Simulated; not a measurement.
YbSe: geometry relaxation (part 1 of 2)

System: YbSe (P-6m2, 2 atoms in the cell).
Method: DFT PBEsol, scalar-relativistic, plane waves, PAW, no spin polarisation.

The structure was built on a prototype by a generator; it need not be a known phase.

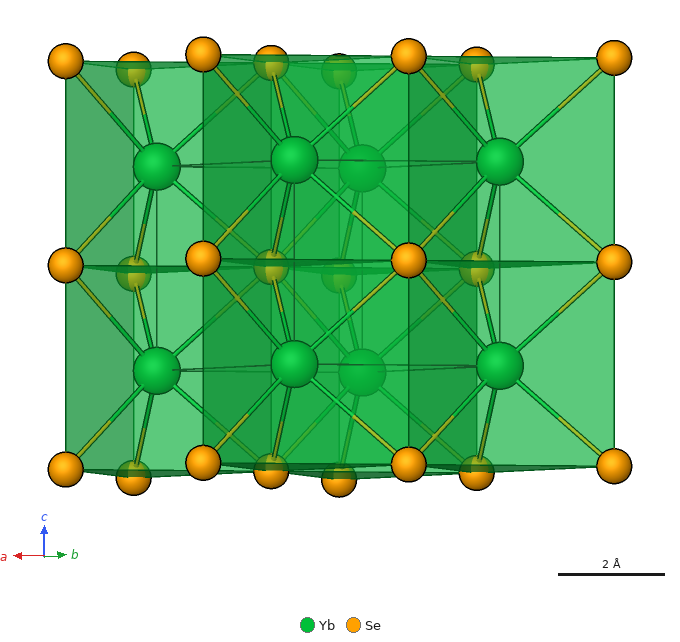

*The input geometry (polyhedral view of the cell of the calculation, seen at an oblique angle; polyhedra are completed across the faces of the cell).*

The input:
```yaml
crystal:
  lattice:
    - [3.9685415968, 0.0, 0.0]
    - [-1.9842707984, 3.4368578388, 0.0]
    - [0.0, 0.0, 3.8730999806]
  atoms:
    - { symbol: Yb, position: [0.0, 0.0, 0.0] }
    - { symbol: Se, position: [0.6666666667, 0.3333333333, 0.5] }
basis:
  ecutwfc: 420
  ecutrho_ratio: 4
kpoints:
  mp_grid: { grid: [10, 10, 10] }
hamiltonian:
  xc: pbesol
scf:
  occupations: { method: gaussian, width: 0.05 }
output:
  forces: true
  stress: true
  eigenvalues: true
relax:
  f_tol: 0.01
  max_steps: 60
  cell: { stress_tol: 0.04 }
```

Run as:
```bash
dft run input.yaml --threads 4 --pin off --max-ram 9216MiB --backend cpu --events-out ev --progress --plain --runs-dir out
```

Output:
```
Engine: dft, aarch64-unknown-linux-gnu
Pseudopotentials: kind: paw
Pseudopotential: Yb, paw, valence charge 24, recommended cutoff 420 eV (normal), Yb.paw
Pseudopotential: Se, paw, valence charge 16, recommended cutoff 420 eV (normal), Se.paw
Functional definition: PBEsol
  exchange = pbesol_x
  correlation = pbesol_c
Crystal: 2 atoms, lattice volume = 52.826 Å³
Basis set: ecut = 420 eV, 1057 PW (Γ), exchange–correlation on 54×54×54 points (8 copies of the dense FFT grid, shifted against one another)
Bands: 24, of which v1, the nominal top of the filled ones, is band 20 counted from 1 (19 counted from 0)
Symmetry: 12 space group operations
Space group: P-6m2 (ITA 187), of the structure as read, at distance tolerance 3.8e-5 Å
k-points: 84 of 1000 (time reversal used)
Non-local potential: Yb, projectors of the file, l = 0: 3, l = 1: 2, l = 2: 2, l = 3: 3
Non-local potential: Se, projectors of the file, l = 0: 2, l = 1: 2, l = 2: 3, l = 3: 1
PAW form: soft (Blöchl's): semilocal exchange-correlation on the pseudo side does not see the compensation charge
PAW frozen core: Yb, regenerated for the run's functional, and the local potential with it (the file was generated under x = pbe(κ = 0.804, μ = 0.2195149727645171), c = pbe(β = 0.06672455060314922))
PAW frozen core: Se, regenerated for the run's functional, and the local potential with it (the file was generated under x = pbe(κ = 0.804, μ = 0.2195149727645171), c = pbe(β = 0.06672455060314922))
PAW one-centre angular grid: Yb, 590 points (default); XC on 64 Gauss nodes
PAW one-centre angular grid: Se, 590 points (default); XC on 64 Gauss nodes
Initial density: superposition of atomic densities (neutral atoms: chi_scale 0, normalization atom), corrected by the library's trained network
Initial wavefunctions: pseudopotential atomic-orbital guess
Functional: x = pbesol(κ = 0.804, μ = 0.12345679012345678), c = pbesol(β = 0.046)
SCF iter   1: F=—  HF=-19104.174637 eV  |F-HF|=—  |Δ(HF+E_count)|=         —  Δρ=8.43e-3  dr2=4.20e-2  ethr=1.77e-3  ⟨swp⟩=5.2  Hψ=8731  notcnv=0
preconditioner: auto → LDOS  [insulator: Δε(μ)=0.127 eV  Ē_g=10.033 eV  σ=0.050 eV  W_gap=0.74  n_scr=20 (ndim 8)  ℏωp=27.0 eV  f_vac=0.052  D(μ)=0.83/eV (n_scr^D=2)  ε∞_Penn≈8.3  β→1.0]
SCF iter   2: F=—  HF=-19104.301339 eV  |F-HF|=—  |Δ(HF+E_count)|=   1.27e-1  Δρ=7.18e-2  dr2=2.38e0  ethr=1.05e-4  ⟨swp⟩=3.5  Hψ=6094  notcnv=0
SCF iter   3: F=—  HF=-19104.167185 eV  |F-HF|=—  |Δ(HF+E_count)|=   1.34e-1  Δρ=8.80e-3  dr2=3.12e-2  ethr=1.05e-4  ⟨swp⟩=3.0  Hψ=5299  notcnv=0
SCF iter   4: F=—  HF=-19104.162393 eV  |F-HF|=—  |Δ(HF+E_count)|=   4.79e-3  Δρ=4.41e-3  dr2=9.00e-3  ethr=7.79e-5  ⟨swp⟩=3.0  Hψ=3691  notcnv=0
SCF iter   5: F=—  HF=-19104.162701 eV  |F-HF|=—  |Δ(HF+E_count)|=   3.08e-4  Δρ=4.44e-3  dr2=8.95e-3  ethr=2.25e-5  ⟨swp⟩=1.0  Hψ=2017  notcnv=0
SCF iter   6: F=—  HF=-19104.161628 eV  |F-HF|=—  |Δ(HF+E_count)|=   1.07e-3  Δρ=2.16e-3  dr2=2.18e-3  ethr=2.24e-5  ⟨swp⟩=1.1  Hψ=2048  notcnv=0
SCF iter   7: F=—  HF=-19104.161416 eV  |F-HF|=—  |Δ(HF+E_count)|=   2.12e-4  Δρ=8.84e-4  dr2=3.62e-4  ethr=5.45e-6  ⟨swp⟩=1.1  Hψ=2033  notcnv=0
SCF iter   8: F=—  HF=-19104.161396 eV  |F-HF|=—  |Δ(HF+E_count)|=   1.95e-5  Δρ=6.25e-4  dr2=1.84e-4  ethr=9.06e-7  ⟨swp⟩=1.7  Hψ=2495  notcnv=0
SCF iter   9: F=—  HF=-19104.161379 eV  |F-HF|=—  |Δ(HF+E_count)|=   1.70e-5  Δρ=3.97e-5  dr2=6.43e-7  ethr=4.60e-7  ⟨swp⟩=2.4  Hψ=3237  notcnv=0
SCF iter  10: F=—  HF=-19104.161387 eV  |F-HF|=—  |Δ(HF+E_count)|=   8.10e-6  Δρ=2.61e-6  dr2=2.34e-9  ethr=2.50e-10  ⟨swp⟩=5.9  Hψ=12633  notcnv=0
SCF iter  11: F=-19104.161387 eV  HF=-19104.161387 eV  |F-HF|=6.48e-10  |Δ(HF+E_count)|=   2.68e-9  Δρ=9.88e-7  dr2=4.71e-10  ethr=5.85e-12  ⟨swp⟩=3.1  Hψ=8598  notcnv=0
SCF 1 converged in 11 iterations: F = -19104.161387 eV  dr2 = 4.71e-10
  greatest PAW one-centre occupation: 1.000 electrons in one spin orbital (limit 2), on the Se atom at site 1 (counted from 0), in its partial waves of l = 2
relax step   1: F+E_penalty+E_count = -19104.16138729 eV  Δ(F+E_penalty+E_count) = +0.000e0 eV  max|allowed force component| = 2.776e-17 eV/Å  Δτ_max = 0.0000 Å  P = -3.752 GPa  Ω = 52.826 Å³  (11 SCF iters, dr2 threshold 1.00e-7 eV, accepted)
Crystal: 2 atoms, lattice volume = 49.666 Å³
Basis set: ecut = 420 eV, 961 PW (Γ), exchange–correlation on 54×54×54 points (8 copies of the dense FFT grid, shifted against one another)
Initial density: handed on by an earlier stage of this run
Initial wavefunctions: those handed on with the density
iter 1 solved again at ethr=8.40e-5 eV; its pass at ethr=3.10e-3 eV (dr2=3.36e-2 eV) is discarded
SCF iter   1: F=—  HF=-19104.241291 eV  |F-HF|=—  |Δ(HF+E_count)|=         —  Δρ=9.95e-3  dr2=3.31e-2  ethr=8.40e-5  ⟨swp⟩=2.0  Hψ=15869  notcnv=0
preconditioner: auto → LDOS  [metal: Δε(μ)=0.011 eV  Ē_g=10.081 eV  σ=0.050 eV  W_gap=0.12  n_scr=20 (ndim 8)  ℏωp=27.9 eV  f_vac=0.043  D(μ)=1.53/eV (n_scr^D=8)  β→1.0]
SCF iter   2: F=—  HF=-19104.278566 eV  |F-HF|=—  |Δ(HF+E_count)|=   3.73e-2  Δρ=2.15e-2  dr2=1.72e-1  ethr=8.28e-5  ⟨swp⟩=3.1  Hψ=4978  notcnv=0  recentre
preconditioner: auto → Resta (q_TF=auto, 2.632 Å⁻¹)  ε∞=8.3  [insulator: Δε(μ)=0.156 eV  Ē_g=10.327 eV  σ=0.050 eV  W_gap=0.58  n_scr=20 (ndim 8)  ℏωp=27.9 eV  f_vac=0.049  D(μ)=0.10/eV (n_scr^D=0)  ε∞_Penn≈8.3  β→0.5]
SCF iter   3: F=—  HF=-19104.237018 eV  |F-HF|=—  |Δ(HF+E_count)|=   4.15e-2  Δρ=1.85e-3  dr2=1.46e-3  ethr=8.28e-5  ⟨swp⟩=3.2  Hψ=5917  notcnv=0
SCF iter   4: F=—  HF=-19104.236869 eV  |F-HF|=—  |Δ(HF+E_count)|=   1.49e-4  Δρ=2.19e-3  dr2=1.92e-3  ethr=3.65e-6  ⟨swp⟩=2.4  Hψ=3549  notcnv=0
SCF iter   5: F=—  HF=-19104.236544 eV  |F-HF|=—  |Δ(HF+E_count)|=   3.25e-4  Δρ=4.89e-4  dr2=9.82e-5  ethr=3.65e-6  ⟨swp⟩=2.7  Hψ=3808  notcnv=0
SCF iter   6: F=—  HF=-19104.236535 eV  |F-HF|=—  |Δ(HF+E_count)|=   8.86e-6  Δρ=9.15e-5  dr2=3.82e-6  ethr=2.46e-7  ⟨swp⟩=2.4  Hψ=3867  notcnv=0
SCF iter   7: F=—  HF=-19104.236535 eV  |F-HF|=—  |Δ(HF+E_count)|=   1.43e-7  Δρ=4.10e-5  dr2=8.11e-7  ethr=9.54e-9  ⟨swp⟩=2.7  Hψ=4026  notcnv=0
SCF iter   8: F=-19104.236535 eV  HF=-19104.236535 eV  |F-HF|=2.52e-8  |Δ(HF+E_count)|=   7.31e-9  Δρ=8.36e-6  dr2=2.96e-8  ethr=5.00e-10  ⟨swp⟩=9.0  Hψ=12997  notcnv=0
SCF 2 converged in 8 iterations: F = -19104.236535 eV  dr2 = 2.96e-8
relax step   2: F+E_penalty+E_count = -19104.23653508 eV  Δ(F+E_penalty+E_count) = -7.515e-2 eV  max|allowed force component| = 2.544e-17 eV/Å  Δτ_max = 0.0000 Å  P = -0.540 GPa  Ω = 49.666 Å³  energy of the carried Pulay correction = +8.861e-4 eV  (8 SCF iters, dr2 threshold 2.00e-7 eV, accepted)
Crystal: 2 atoms, lattice volume = 49.091 Å³
iter 1 solved again at ethr=5.45e-6 eV; its pass at ethr=3.10e-3 eV (dr2=2.18e-3 eV) is discarded
SCF iter   1: F=—  HF=-19104.237844 eV  |F-HF|=—  |Δ(HF+E_count)|=         —  Δρ=2.46e-3  dr2=2.11e-3  ethr=5.45e-6  ⟨swp⟩=3.0  Hψ=13250  notcnv=0
preconditioner: auto → LDOS  [metal: Δε(μ)=0.011 eV  Ē_g=10.149 eV  σ=0.050 eV  W_gap=0.13  n_scr=20 (ndim 8)  ℏωp=28.0 eV  f_vac=0.047  D(μ)=1.06/eV (n_scr^D=8)  β→1.0]
SCF iter   2: F=—  HF=-19104.242398 eV  |F-HF|=—  |Δ(HF+E_count)|=   4.55e-3  Δρ=8.49e-3  dr2=2.80e-2  ethr=5.29e-6  ⟨swp⟩=3.0  Hψ=4995  notcnv=0  recentre
preconditioner: auto → Kerker (q_TF=auto, 2.637 Å⁻¹)  [metal: Δε(μ)=0.061 eV  Ē_g=10.229 eV  σ=0.050 eV  W_gap=0.48  n_scr=20 (ndim 8)  ℏωp=28.0 eV  f_vac=0.047  D(μ)=0.70/eV (n_scr^D=0)  β→0.5]
SCF iter   3: F=—  HF=-19104.237567 eV  |F-HF|=—  |Δ(HF+E_count)|=   4.83e-3  Δρ=5.17e-4  dr2=9.06e-5  ethr=5.29e-6  ⟨swp⟩=3.0  Hψ=5632  notcnv=0
SCF iter   4: F=—  HF=-19104.237551 eV  |F-HF|=—  |Δ(HF+E_count)|=   1.62e-5  Δρ=1.27e-4  dr2=1.01e-5  ethr=2.26e-7  ⟨swp⟩=1.5  Hψ=3178  notcnv=0
SCF iter   5: F=—  HF=-19104.237552 eV  |F-HF|=—  |Δ(HF+E_count)|=   1.20e-6  Δρ=2.05e-4  dr2=1.79e-5  ethr=2.52e-8  ⟨swp⟩=3.0  Hψ=4517  notcnv=0
SCF iter   6: F=—  HF=-19104.237550 eV  |F-HF|=—  |Δ(HF+E_count)|=   1.80e-6  Δρ=7.82e-5  dr2=2.98e-6  ethr=2.52e-8  ⟨swp⟩=2.2  Hψ=3480  notcnv=0
SCF iter   7: F=-19104.237550 eV  HF=-19104.237550 eV  |F-HF|=1.61e-8  |Δ(HF+E_count)|=   3.94e-7  Δρ=9.68e-6  dr2=5.73e-8  ethr=5.00e-10  ⟨swp⟩=7.2  Hψ=14100  notcnv=0
SCF 3 converged in 7 iterations: F = -19104.237550 eV  dr2 = 5.73e-8
relax step   3: F+E_penalty+E_count = -19104.23754964 eV  Δ(F+E_penalty+E_count) = -1.015e-3 eV  max|allowed force component| = 4.163e-17 eV/Å  Δτ_max = 0.0000 Å  P = +0.099 GPa  Ω = 49.091 Å³  energy of the carried Pulay correction = +1.058e-3 eV  (7 SCF iters, dr2 threshold 2.00e-7 eV, accepted)
Crystal: 2 atoms, lattice volume = 49.180 Å³
iter 1 solved again at ethr=1.28e-7 eV; its pass at ethr=3.10e-3 eV (dr2=5.13e-5 eV) is discarded
SCF iter   1: F=—  HF=-19104.237556 eV  |F-HF|=—  |Δ(HF+E_count)|=         —  Δρ=3.81e-4  dr2=5.12e-5  ethr=1.28e-7  ⟨swp⟩=3.0  Hψ=12563  notcnv=0
preconditioner: auto → LDOS  [metal: Δε(μ)=0.011 eV  Ē_g=10.161 eV  σ=0.050 eV  W_gap=0.13  n_scr=20 (ndim 8)  ℏωp=28.0 eV  f_vac=0.050  D(μ)=0.97/eV (n_scr^D=8)  β→1.0]
SCF iter   2: F=—  HF=-19104.237701 eV  |F-HF|=—  |Δ(HF+E_count)|=   1.45e-4  Δρ=1.60e-3  dr2=1.01e-3  ethr=1.28e-7  ⟨swp⟩=3.0  Hψ=4446  notcnv=0
SCF iter   3: F=—  HF=-19104.237553 eV  |F-HF|=—  |Δ(HF+E_count)|=   1.49e-4  Δρ=1.51e-4  dr2=9.82e-6  ethr=1.28e-7  ⟨swp⟩=3.0  Hψ=5080  notcnv=0
SCF iter   4: F=—  HF=-19104.237550 eV  |F-HF|=—  |Δ(HF+E_count)|=   2.74e-6  Δρ=4.10e-5  dr2=6.72e-7  ethr=2.45e-8  ⟨swp⟩=2.2  Hψ=2737  notcnv=0
SCF iter   5: F=-19104.237550 eV  HF=-19104.237550 eV  |F-HF|=1.88e-8  |Δ(HF+E_count)|=   1.56e-8  Δρ=7.08e-6  dr2=2.07e-8  ethr=9.99e-11  ⟨swp⟩=7.5  Hψ=15205  notcnv=0
SCF 4 converged in 5 iterations: F = -19104.237550 eV  dr2 = 2.07e-8
relax step   4: F+E_penalty+E_count = -19104.23754985 eV  Δ(F+E_penalty+E_count) = -2.128e-7 eV  max|allowed force component| = 2.313e-17 eV/Å  Δτ_max = 0.0000 Å  P = -0.003 GPa  Ω = 49.180 Å³  energy of the carried Pulay correction = +1.031e-3 eV  (5 SCF iters, dr2 threshold 4.00e-8 eV, accepted)
Basis set: ecut = 420 eV, 961 PW (Γ), exchange–correlation on 54×54×50 points (8 copies of the dense FFT grid, shifted against one another)
Initial wavefunctions: pseudopotential atomic-orbital guess (no wavefunctions were taken with the density)
iter 1 solved again at ethr=4.15e-8 eV; its pass at ethr=3.10e-3 eV (dr2=1.66e-5 eV) is discarded
```

Run time: the PBEsol cell relaxation behind this (2 atoms in its input) took 22 s on 4 threads of Arm Neoverse V1, with a peak memory of 0.48 GiB. The host was shared, and the program was a development build.
